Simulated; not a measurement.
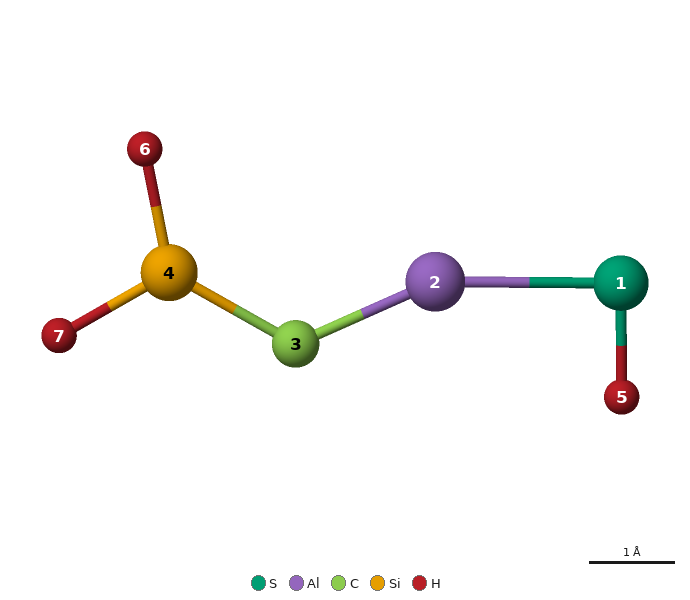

Orthographic view with a scale bar. The geometry was computed by an optimisation with PBE-D4/def2-SVP. No frequency run is at hand to confirm it as a minimum.

Reconstruct the coordinates (Å) as seen: x to the right, y up, z towards the viewer, origin at the mean of the atomic positions.

```xyz
7
CH3AlSSi
S    3.38   0.14  -0.03
Al   1.19   0.15   0.02
C   -0.47  -0.58  -0.07
Si  -1.97   0.26   0.07
H    3.39  -1.21  -0.25
H   -2.26   1.72   0.30
H   -3.27  -0.48  -0.04
```

Time and hardware: the calculation behind this (7 atoms in its input) took 23 s of wall time on 2 threads of Arm Neoverse V2. The host was shared, so the time is rough. The program was a development build.
